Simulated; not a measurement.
**AlCd in the L11 ordering: electron–phonon coupling and resistivity**

The plan: relax AlCd in the L11 ordering, check its phonons, and, if the lattice is stable, compute its Eliashberg function and ρ(T).

Main program and level: unnamed code; DFT PBEsol, scalar-relativistic, plane waves, PAW.

The structure was built from a prototype and need not be the compound's stable phase.

### Step 1. Starting point

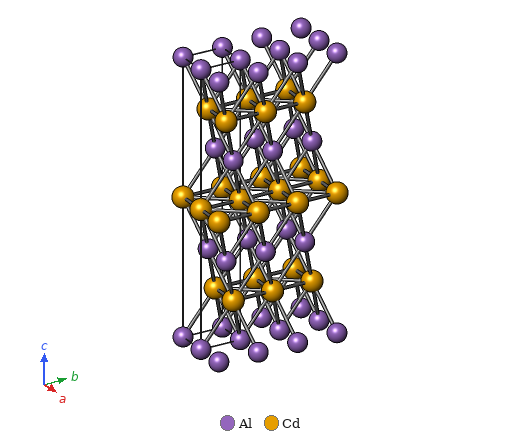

The starting structure, seen slightly off an axis (aluminium purple, cadmium orange). 2×3×1 cells are drawn. This picture shows the conventional cell, with its axes. Bonds to atoms that aren't drawn are left out. Some periodic images of atoms are drawn too.

Coordinates:

```cif
data_structure
_symmetry_space_group_name_H-M 'R-3m:H'
_symmetry_Int_Tables_number 166
_cell_length_a 3.0009
_cell_length_b 3.0009
_cell_length_c 14.7015
_cell_angle_alpha 90.000
_cell_angle_beta 90.000
_cell_angle_gamma 120.000
_cell_volume 114.66
loop_
_atom_site_label
_atom_site_type_symbol
_atom_site_symmetry_multiplicity
_atom_site_Wyckoff_symbol
_atom_site_fract_x
_atom_site_fract_y
_atom_site_fract_z
_atom_site_occupancy
Al1 Al 3 a 0.00000 0.00000 0.00000 1
Cd1 Cd 3 b 0.66667 0.33333 0.83333 1
```

### Step 2. Relaxing cell and atoms

The structure is brought to rest under this functional.

The input, input.yaml:

```yaml
crystal:
  lattice:
    - [4.24396, 2.12198, 2.12198]
    - [2.12198, 4.24396, 2.12198]
    - [2.12198, 2.12198, 4.24396]
  atoms:
    - { symbol: Al, position: [0.0, 0.0, 0.0] }
    - { symbol: Cd, position: [0.5, 0.5, 0.5] }
kpoints:
  mp_grid: { grid: [12, 12, 12] }
hamiltonian:
  xc: pbesol
scf:
  occupations: { method: gaussian, width: 0.1 }
output:
  forces: true
  stress: true
  eigenvalues: true
relax:
  adjacent_minimum: "off"
  f_tol: 0.005
  max_steps: 80
  cell: { stress_tol: 0.05 }
```

Started as:

```sh
$ dft run input.yaml --threads 4 --pin off --max-ram 8192MiB --backend cpu --events-out ev --progress --plain --runs-dir out
```

Numbers of over 12 decimals in the logs are rounded to 6 here.

Log:

```text
basis.fft_grid_basis auto: the FFT boxes are laid along the combinations [[1, 0, -1], [0, 1, -1], [0, 0, 1]] of the cell's own vectors, 3.001, 3.001 and 5.198 Å long. The dense box has 24×24×36 points. Along the cell's own vectors, as sized, it would have 36×36×36, 2.25 times as many. Of the 12 symmetry operations that the crystal satisfies within crystal.symmetry.tolerance (time reversal apart; of a slab, those that [...]
Engine: dft, aarch64-unknown-linux-gnu
Pseudopotentials: kind: paw
Pseudopotential: Al, paw, valence charge 3, recommended cutoff 420 eV (normal), Al.paw
Pseudopotential: Cd, paw, valence charge 20, recommended cutoff 420 eV (normal), Cd.paw
Functional definition: PBEsol
  exchange = pbesol_x
  correlation = pbesol_c
Crystal: 2 atoms, lattice volume = 38.219 Å³
Basis set: ecut = 420 eV, 707 PW (Γ), FFT grids on a1−a3, a2−a3, a3, exchange–correlation on 48×48×72 points (8 copies of the dense FFT grid, shifted against one another)
Bands: 16, of which v1, the nominal top of the filled ones, is band 12 counted from 1 (11 counted from 0)
Symmetry: 12 space group operations
Space group: R-3m (ITA 166), of the structure as read, at distance tolerance 3.4e-5 Å
k-points: 189 of 1728
Non-local potential: Al, projectors of the file, l = 0: 2, l = 1: 2, l = 2: 1
Non-local potential: Cd, projectors of the file, l = 0: 3, l = 1: 2, l = 2: 2, l = 3: 1
PAW form: soft (Blöchl's): semilocal exchange-correlation on the pseudo side does not see the compensation charge
PAW frozen core: Al, regenerated for the run's functional, and the local potential with it (the file was generated under x = pbe(κ = 0.804, μ = 0.219515), c = pbe(β = 0.066725))
PAW frozen core: Cd, regenerated for the run's functional, and the local potential with it (the file was generated under x = pbe(κ = 0.804, μ = 0.219515), c = pbe(β = 0.066725))
PAW one-centre angular grid: Al, 110 points (default); XC on 64 Gauss nodes
PAW one-centre angular grid: Cd, 590 points (default); XC on 64 Gauss nodes
Initial density: superposition of atomic densities (neutral atoms: chi_scale 0, normalization atom), corrected by the library's trained network
Initial wavefunctions: pseudopotential atomic-orbital guess
Functional: x = pbesol(κ = 0.804, μ = 0.123457), c = pbesol(β = 0.046)
SCF iter   1: F=—  HF=-8708.393356 eV  |F-HF|=—  |Δ(HF+E_count)|=         —  Δρ=4.97e-3  dr2=1.04e-2  ethr=1.77e-3  ⟨swp⟩=4.9  Hψ=13856  notcnv=0
preconditioner: auto → none  [metal: Δε(μ)=0.044 eV  Ē_g=12.363 eV  σ=0.100 eV  W_gap=0.23  n_scr=8 (ndim 8)  ℏωp=23.3 eV  f_vac=0.000  D(μ)=0.66/eV (n_scr^D=2)  sad-step TF]
SCF iter   2: F=—  HF=-8708.391085 eV  |F-HF|=—  |Δ(HF+E_count)|=   2.27e-3  Δρ=1.93e-3  dr2=3.24e-3  ethr=4.53e-5  ⟨swp⟩=2.1  Hψ=5924  notcnv=0
SCF iter   3: F=—  HF=-8708.390586 eV  |F-HF|=—  |Δ(HF+E_count)|=   4.99e-4  Δρ=1.30e-3  dr2=1.89e-3  ethr=1.41e-5  ⟨swp⟩=1.9  Hψ=3271  notcnv=0
SCF iter   4: F=—  HF=-8708.390034 eV  |F-HF|=—  |Δ(HF+E_count)|=   5.52e-4  Δρ=3.09e-4  dr2=2.34e-5  ethr=8.22e-6  ⟨swp⟩=2.7  Hψ=4220  notcnv=0
SCF iter   5: F=—  HF=-8708.390039 eV  |F-HF|=—  |Δ(HF+E_count)|=   4.83e-6  Δρ=3.53e-5  dr2=3.28e-7  ethr=1.02e-7  ⟨swp⟩=2.4  Hψ=4749  notcnv=0
SCF iter   6: F=-8708.390039 eV  HF=-8708.390039 eV  |F-HF|=1.59e-9  |Δ(HF+E_count)|=   5.99e-8  Δρ=3.97e-6  dr2=2.90e-9  ethr=4.35e-10  ⟨swp⟩=6.0  Hψ=12249  notcnv=0
SCF 1 converged in 6 iterations: F = -8708.390039 eV  dr2 = 2.90e-9
  greatest PAW one-centre occupation: 1.000 electrons in one spin orbital (limit 2), on the Cd atom at site 1 (counted from 0), in its partial waves of l = 0
relax step   1: F+E_penalty+E_count = -8708.39003888 eV  Δ(F+E_penalty+E_count) = +0.000e0 eV  max|allowed force component| = 2.377e-28 eV/Å  Δτ_max = 0.0000 Å  P = -0.645 GPa  Ω = 38.219 Å³  (6 SCF iters, dr2 threshold 1.00e-7 eV, accepted)
Crystal: 2 atoms, lattice volume = 37.689 Å³
Basis set: ecut = 420 eV, 713 PW (Γ), FFT grids on a1−a3, a2−a3, a3, exchange–correlation on 48×48×72 points (8 copies of the dense FFT grid, shifted against one another)
Initial density: handed on by an earlier stage of this run
Initial wavefunctions: those handed on with the density
iter 1 solved again at ethr=7.53e-6 eV; its pass at ethr=3.10e-3 eV (dr2=1.73e-3 eV) is discarded
SCF iter   1: F=—  HF=-8708.401495 eV  |F-HF|=—  |Δ(HF+E_count)|=         —  Δρ=1.52e-3  dr2=1.72e-3  ethr=7.53e-6  ⟨swp⟩=1.0  Hψ=18235  notcnv=0
preconditioner: auto → none  [metal: Δε(μ)=0.084 eV  Ē_g=12.468 eV  σ=0.100 eV  W_gap=0.41  n_scr=8 (ndim 8)  ℏωp=23.4 eV  f_vac=0.000  D(μ)=0.61/eV (n_scr^D=2)]
SCF iter   2: F=—  HF=-8708.401145 eV  |F-HF|=—  |Δ(HF+E_count)|=   3.50e-4  Δρ=8.42e-4  dr2=4.81e-4  ethr=7.50e-6  ⟨swp⟩=2.6  Hψ=4344  notcnv=0
SCF iter   3: F=—  HF=-8708.401017 eV  |F-HF|=—  |Δ(HF+E_count)|=   1.28e-4  Δρ=3.49e-4  dr2=5.43e-5  ethr=2.09e-6  ⟨swp⟩=2.4  Hψ=4293  notcnv=0
SCF iter   4: F=—  HF=-8708.401000 eV  |F-HF|=—  |Δ(HF+E_count)|=   1.70e-5  Δρ=8.98e-5  dr2=2.99e-6  ethr=2.36e-7  ⟨swp⟩=1.6  Hψ=3636  notcnv=0
SCF iter   5: F=-8708.400999 eV  HF=-8708.400999 eV  |F-HF|=3.53e-10  |Δ(HF+E_count)|=   7.16e-7  Δρ=2.01e-5  dr2=7.24e-8  ethr=8.70e-10  ⟨swp⟩=3.3  Hψ=11440  notcnv=0
SCF 2 converged in 5 iterations: F = -8708.400999 eV  dr2 = 7.24e-8
relax step   2: F+E_penalty+E_count = -8708.40099918 eV  Δ(F+E_penalty+E_count) = -1.096e-2 eV  max|allowed force component| = 3.944e-29 eV/Å  Δτ_max = 0.0000 Å  P = +0.348 GPa  Ω = 37.689 Å³  energy of the carried Pulay correction = +1.332e-4 eV  (5 SCF iters, dr2 threshold 2.00e-7 eV, accepted)
Crystal: 2 atoms, lattice volume = 38.337 Å³
Basis set: ecut = 420 eV, 743 PW (Γ), FFT grids on a1−a3, a2−a3, a3, exchange–correlation on 48×48×72 points (8 copies of the dense FFT grid, shifted against one another)
iter 1 solved again at ethr=1.50e-5 eV; its pass at ethr=3.10e-3 eV (dr2=3.45e-3 eV) is discarded
SCF iter   1: F=—  HF=-8708.411566 eV  |F-HF|=—  |Δ(HF+E_count)|=         —  Δρ=2.67e-3  dr2=3.55e-3  ethr=1.50e-5  ⟨swp⟩=2.2  Hψ=19944  notcnv=0
preconditioner: auto → none  [metal: Δε(μ)=0.006 eV  Ē_g=12.509 eV  σ=0.100 eV  W_gap=0.03  n_scr=4 (ndim 8)  ℏωp=23.2 eV  f_vac=0.000  D(μ)=0.61/eV (n_scr^D=2)]
SCF iter   2: F=—  HF=-8708.410732 eV  |F-HF|=—  |Δ(HF+E_count)|=   8.34e-4  Δρ=1.29e-3  dr2=7.36e-4  ethr=1.50e-5  ⟨swp⟩=2.1  Hψ=4278  notcnv=0
SCF iter   3: F=—  HF=-8708.410596 eV  |F-HF|=—  |Δ(HF+E_count)|=   1.35e-4  Δρ=5.75e-4  dr2=2.43e-4  ethr=3.20e-6  ⟨swp⟩=2.1  Hψ=4460  notcnv=0
SCF iter   4: F=—  HF=-8708.410530 eV  |F-HF|=—  |Δ(HF+E_count)|=   6.65e-5  Δρ=9.13e-5  dr2=2.40e-6  ethr=1.06e-6  ⟨swp⟩=2.6  Hψ=4187  notcnv=0
SCF iter   5: F=—  HF=-8708.410532 eV  |F-HF|=—  |Δ(HF+E_count)|=   2.08e-6  Δρ=3.68e-5  dr2=2.72e-7  ethr=1.04e-8  ⟨swp⟩=1.8  Hψ=3400  notcnv=0
SCF iter   6: F=-8708.410532 eV  HF=-8708.410532 eV  |F-HF|=2.26e-10  |Δ(HF+E_count)|=   2.72e-8  Δρ=2.69e-6  dr2=1.11e-9  ethr=8.70e-10  ⟨swp⟩=4.8  Hψ=12137  notcnv=0
SCF 3 converged in 6 iterations: F = -8708.410532 eV  dr2 = 1.11e-9
relax step   3: F+E_penalty+E_count = -8708.41053169 eV  Δ(F+E_penalty+E_count) = -9.533e-3 eV  max|allowed force component| = 1.107e-28 eV/Å  Δτ_max = 0.0000 Å  P = -0.443 GPa  Ω = 38.337 Å³  energy of the carried Pulay correction = -5.964e-5 eV  (6 SCF iters, dr2 threshold 2.00e-7 eV, accepted)
[...]
relax step   4: F+E_penalty+E_count = -8708.41119792 eV  Δ(F+E_penalty+E_count) = -6.662e-4 eV  max|allowed force component| = 6.056e-28 eV/Å  Δτ_max = 0.0000 Å  P = +0.022 GPa  Ω = 38.021 Å³  energy of the carried Pulay correction = +2.772e-5 eV  (4 SCF iters, dr2 threshold 2.00e-7 eV, accepted)
[...]
relax step   5: F+E_penalty+E_count = -8708.41122672 eV  Δ(F+E_penalty+E_count) = -2.880e-5 eV  max|allowed force component| = 4.702e-28 eV/Å  Δτ_max = 0.0000 Å  P = +0.034 GPa  Ω = 38.031 Å³  energy of the carried Pulay correction = +2.404e-5 eV  (4 SCF iters, dr2 threshold 3.39e-8 eV, accepted)
Basis set: ecut = 420 eV, 743 PW (Γ), FFT grids on a1−a3, a2−a3, a3, exchange–correlation on 40×40×80 points (8 copies of the dense FFT grid, shifted against one another)
Initial wavefunctions: pseudopotential atomic-orbital guess (no wavefunctions were taken with the density)
iter 1 solved again at ethr=3.34e-9 eV; its pass at ethr=3.10e-3 eV (dr2=7.69e-7 eV) is discarded
SCF iter   1: F=—  HF=-8708.411312 eV  |F-HF|=—  |Δ(HF+E_count)|=         —  Δρ=8.18e-5  dr2=3.83e-7  ethr=3.34e-9  ⟨swp⟩=3.7  Hψ=22545  notcnv=0
SCF iter   2: F=—  HF=-8708.411297 eV  |F-HF|=—  |Δ(HF+E_count)|=   1.46e-5  Δρ=3.88e-5  dr2=8.23e-8  ethr=1.66e-9  ⟨swp⟩=2.5  Hψ=5079  notcnv=0
SCF iter   3: F=—  HF=-8708.411297 eV  |F-HF|=—  |Δ(HF+E_count)|=   1.23e-7  Δρ=8.81e-6  dr2=2.16e-8  ethr=3.58e-10  ⟨swp⟩=2.2  Hψ=4836  notcnv=0
SCF iter   4: F=—  HF=-8708.411297 eV  |F-HF|=—  |Δ(HF+E_count)|=   4.61e-9  Δρ=2.01e-6  dr2=1.18e-9  ethr=9.39e-11  ⟨swp⟩=2.2  Hψ=4832  notcnv=0
SCF iter   5: F=—  HF=-8708.411297 eV  |F-HF|=—  |Δ(HF+E_count)|=  1.35e-10  Δρ=9.64e-7  dr2=7.36e-11  ethr=5.15e-12  ⟨swp⟩=1.8  Hψ=3254  notcnv=0
SCF iter   6: F=-8708.411297 eV  HF=-8708.411297 eV  |F-HF|=0.00e0  |Δ(HF+E_count)|=  1.49e-10  Δρ=1.19e-7  dr2=1.89e-12  ethr=1.00e-12  ⟨swp⟩=4.9  Hψ=10709  notcnv=0
SCF 6 converged in 6 iterations: F = -8708.411297 eV  dr2 = 1.89e-12
relax step   6: F+E_penalty+E_count = -8708.41129738 eV  Δ(F+E_penalty+E_count) = -7.066e-5 eV  max|allowed force component| = 2.714e-28 eV/Å  Δτ_max = 0.0000 Å  P = +0.040 GPa  Ω = 38.031 Å³  stress off target by 4.73e-2 GPa  SCF on the basis re-selected at this cell (its energy is not comparable with the rows above)  (6 SCF iters)
basis re-selected at this cell: Δ(F+E_penalty+E_count) = -7.066e-5 eV, ΔP = +0.005 GPa vs the last step (what re-selecting the basis moved, of the pressure what is left beyond the Pulay correction that the steps carried, after the strain that the cell walked since its last selection, with what the two solves' SCF thresholds leave and, on support functions, any second-order correction that the steps lacked; it is no measure of the basis error at this ecutwfc). The dense FFT grid was sized anew with the basis: this SCF ran on 20×20×40 points, the steps before it on 24×24×36, so part of this shift can come from that change (see relax.cell in the input reference). [rest of the remark cut]
SCF converged after 6 iterations
Free energy (F): -8708.411297 eV
Harris-Foulkes:  -8708.411297 eV  (|F-HF|=0.00e0)
Internal energy: -8708.408146 eV  (E = F + TS)
E sigma→0 (E₀):  -8708.409722 eV
Entropy (-TS):   -0.003152 eV (-1.576 meV/atom)
Fermi energy:    11.813764 eV
--- Per-component energies (eV) ---
  E_band       = -431.444526
  E_kinetic    = 526.867707
  E_local      = -4162.542908  (includes V_loc(G=0)·N_el)
  E_nonlocal   = 45.326023
  E_hartree    = 1974.974214
  E_xc         = -215.282647
  E_vxc        = -250.810290  (∫ρ·V_xc dr)
  E_paw        = -4466.629345  (= ΣΔE_a)
  E_vpaw       = -540.233464  (= ΣTr[D̂ρ^β])
  E_aug_tail   = 0.000010  (compensation charges beyond the density's cutoff)
  E_ewald      = -2411.482300
  E_core_change = 0.361099  (= ΣΔE_core)
  E_smearing   = -0.003152  (= −TS)
  E_closure    = 0.000000  (closes the sum)
  Σ components = -8708.411297   (vs F -8708.411297, Δ=0.00e0)
--- Forces (eV/Å), atoms counted from 1 ---
  atom   1  Al     0.00000000    -0.00000000     0.00000000
  atom   2  Cd     0.00000000     0.00000000    -0.00000000
  max |Σ_I F_I| component: 5.34e-28 eV/Å
--- Stress (GPa, compression-positive) ---
        0.039508       0.003883       0.003883
        0.003883       0.039508       0.003883
        0.003883       0.003883       0.039508
  P = ⅓ Tr σ = 0.0395 GPa (0.395 kbar)
--- Band table (eV; the first three rows and the last of 189) ---
  k-point 0: bands = [... 8 lower, 3.1663, 3.1663, 7.8320, 8.0971, 23.4543, 23.4668, 23.4668, 24.0286]
  k-point 1: bands = [... 8 lower, 3.0711, 3.1529, 7.8089, 8.4866, 21.1501, 22.3438, 23.1476, 23.7833]
  k-point 2: bands = [... 8 lower, 2.8466, 3.1165, 8.0228, 9.3356, 18.2613, 21.2014, 22.0159, 22.2249]
  k-point 188: bands = [... 8 lower, 3.1679, 3.1679, 3.7042, 14.5828, 15.6811, 23.6450, 23.6450, 23.7753]
--- Relaxed structure (5 steps of the walk, 5 accepted, 1 SCFs on fresh bases) ---
  F+E_penalty+E_count = -8708.41129738 eV   max|allowed force component| = 2.714e-28 eV/Å   (the final SCF, on the basis selected at the relaxed cell)
  cell:  # Å, volume = 38.0314 Å³
    - [4.357624, 2.296250, 2.296250]
    - [2.296250, 4.357624, 2.296250]
    - [2.296250, 2.296250, 4.357624]
  atoms:
    - { symbol: Al, position: [0, 0, 0] }
    - { symbol: Cd, position: [0.500000, 0.500000, 0.500000] }
```

Wall time 7.2 s (4 threads of Arm Neoverse V2, shared host); peak memory 0.42 GiB.

Relaxation path:

| step | energy less that of the first step (eV) | largest force component (eV/Å) | pressure (GPa) | volume (Å³) |
| --- | --- | --- | --- | --- |
| 1 | 0.0000 | 0.0000 | -0.64 | 38.22 |
| 2 | -0.0110 | 0.0000 | 0.35 | 37.69 |
| 3 | -0.0205 | 0.0000 | -0.44 | 38.34 |
| 4 | -0.0212 | 0.0000 | 0.02 | 38.02 |
| 5 | -0.0212 | 0.0000 | 0.03 | 38.03 |
| 6* | -0.0213 | 0.0000 | 0.04 | 38.03 |

Relaxation steps marked * repeat the geometry before them on a plane-wave basis chosen anew for their cell, so energy and pressure can jump there.

The run keeps the 12 symmetry operations that it works with, so distortions that break them were not tested.

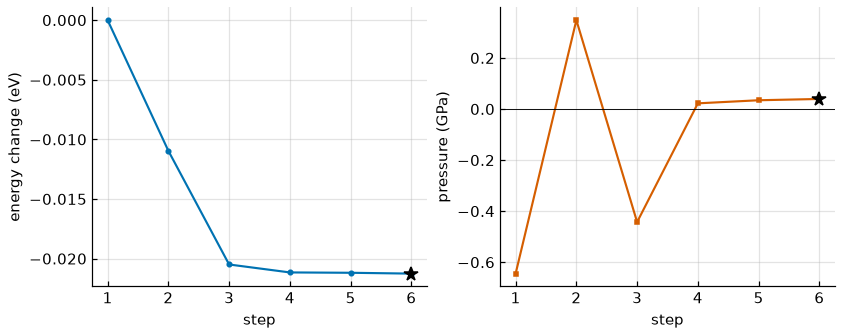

Energy and pressure along the relaxation. Stars mark steps on a basis chosen anew.

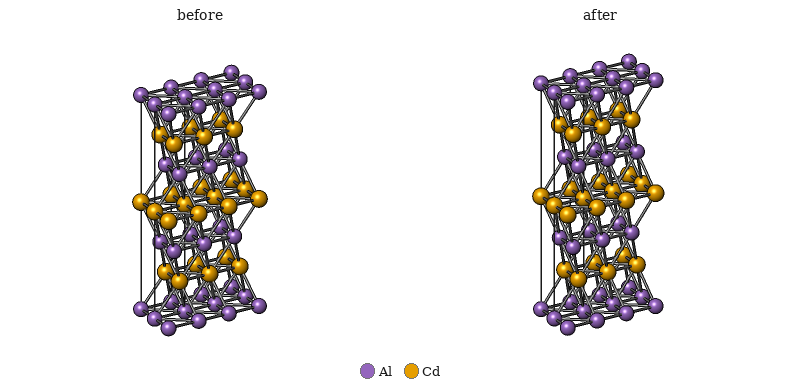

Before and after, at one scale.

| conventional cell, symmetrised | before | after | change |
| --- | --- | --- | --- |
| a (Å) | 3.001 | 2.915 | -2.9 % |
| b (Å) | 3.001 | 2.915 | -2.9 % |
| c (Å) | 14.702 | 15.502 | +5.4 % |
| volume (Å³/atom) | 19.11 | 19.02 | -0.5 % |

Final coordinates:

```
Al Cd
1.0
     4.35762    2.29625    2.29625
     2.29625    4.35762    2.29625
     2.29625    2.29625    4.35762
Al Cd
1 1
Direct
  0.00000 0.00000 0.00000
  0.50000 0.50000 0.50000
```

This step gave:

```
pressure          : 0.03951 GPa
volume per atom   : 19.02 Å³
metallic on mesh  : yes
gap on the k-mesh : 0 eV
```

The largest force is now zero by symmetry and the largest stress component 0.040 GPa.

### Step 3. Relaxing tightly for phonons

No force is left; the cell is relaxed once more with another smearing and tight thresholds.

input.yaml, the sections that differ from step 2:

```yaml
crystal:
  lattice:
    - [4.3576241442, 2.2962500874, 2.2962500874]
    - [2.2962500874, 4.3576241442, 2.2962500874]
    - [2.2962500874, 2.2962500874, 4.3576241442]
  atoms:
    - { symbol: Al, position: [0.0, 0.0, 0.0] }
    - { symbol: Cd, position: [0.5, 0.5, 0.5] }
scf:
  occupations: { method: methfessel_paxton, width: 0.2 }
relax:
  adjacent_minimum: "off"
  f_tol: 0.001
  max_steps: 60
  cell: { stress_tol: 0.01 }
# kpoints, hamiltonian, output: as in step 2
```

Log:

```text
[the first part of the log is left out]
  E_xc         = -215.276884
  E_vxc        = -250.802774  (∫ρ·V_xc dr)
  E_paw        = -4466.630076  (= ΣΔE_a)
  E_vpaw       = -540.235555  (= ΣTr[D̂ρ^β])
  E_aug_tail   = 0.000010  (compensation charges beyond the density's cutoff)
  E_ewald      = -2411.702291
  E_core_change = 0.361099  (= ΣΔE_core)
  E_smearing   = 0.000773  (= −TS)
  E_closure    = -0.000000  (closes the sum)
  Σ components = -8708.409881   (vs F -8708.409881, Δ=0.00e0)
[...]
--- Stress (GPa, compression-positive) ---
       -0.001883      -0.001355      -0.001355
       -0.001355      -0.001883      -0.001355
       -0.001355      -0.001355      -0.001883
  P = ⅓ Tr σ = -0.0019 GPa (-0.019 kbar)
--- Band table (eV; the first three rows and the last of 189) ---
[...]
--- Relaxed structure (3 steps of the walk, 3 accepted, 1 SCFs on fresh bases) ---
[...]
cell:  # Å, volume = 38.0442 Å³
    - [4.357405, 2.295483, 2.295483]
    - [2.295483, 4.357405, 2.295483]
    - [2.295483, 2.295483, 4.357405]
  atoms:
    - { symbol: Al, position: [0, 0, 0] }
    - { symbol: Cd, position: [0.500000, 0.500000, 0.500000] }
```

Run time: 4.6 s. Hardware: 4 threads; peak memory 0.41 GiB; 17 s of CPU time.

Little changed from the start: no atom moved by 0.005 Å and no cell edge by 0.1 %.

This step gave:

```yaml
pressure: -0.001883 GPa
```

The largest force is now zero by symmetry and the largest stress component 0.0019 GPa, small enough for phonons.

[end of part 1 of 3]

[Logs are printed without paths, hosts, clocks, repeated set-up lines and the standing remarks that a program may print on its own settings, such as how far it seeks lower states.]

[Hosts, paths, dates, database ids (printed as entryN), source tags and the programs' standing remarks are cut or masked in the printed files.]
